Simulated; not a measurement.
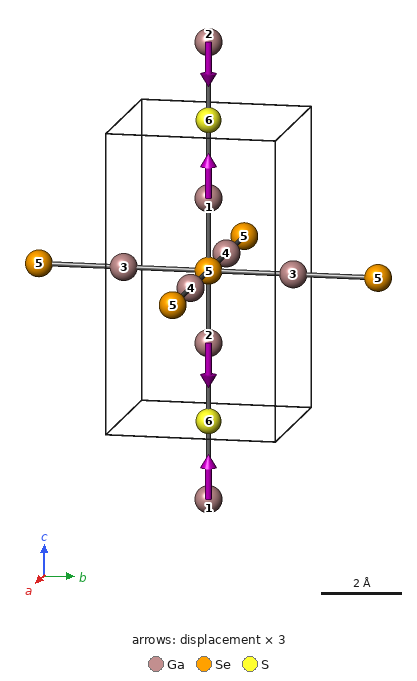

This is a relaxation of a crystal of Ga4SeS (a generated structure, set up in P4/mmm) (coarse preliminary run). The starting structure is drawn; purple arrows show the displacements (the part carried along by the change of the cell is left out), magnified 3 times.

The picture is a ball-and-stick view of the cell of the calculation, seen slightly off an axis.

Method: DFT PBE, scalar-relativistic, plane waves, PAW. (plane-wave cutoff 420 eV; k-point mesh 4 × 4 × 2; occupations gaussian; smearing width 0.1 eV; no spin polarisation; cell and atoms relaxed; force threshold 0.04 eV/Å; at most 70 steps)

**What happened in the run?**

After 11 accepted moves (13 points after the start) the energy has fallen by 11.149 eV per cell of the calculation. Largest force component: 11 eV/Å at the start, 0.034 eV/Å at the end. The pressure goes from 40.01 to −0.02 GPa. The SCF was repeated twice at an unchanged geometry on a basis and grid sized afresh for the cell, which shifted the energy by 0.517 eV per cell of the calculation at most. The largest moves relative to the cell, 0.39 Å, are those of Ga1 and Ga2. Ga2 goes along −c. S and Se stay in place. Cell: a = b 4.387 → 5.192 Å (+18.4 %), c 7.783 → 10.278 Å (+32.1 %). Volume +85.0 %. Some distances before and after: Ga1–Se5 1.873 → 2.866 Å, Ga3–Se5 2.194 → 2.596 Å, Ga1–S6 2.019 → 2.274 Å. The space group stays P4/mmm (No. 123). Cost: 36 s on 1 thread of AMD EPYC 9R45 96-Core Processor (Zen 5) (shared host), peak memory 0.61 GiB.

Limits of the set-up: the k-point mesh may be coarse for a cell with partly filled bands.
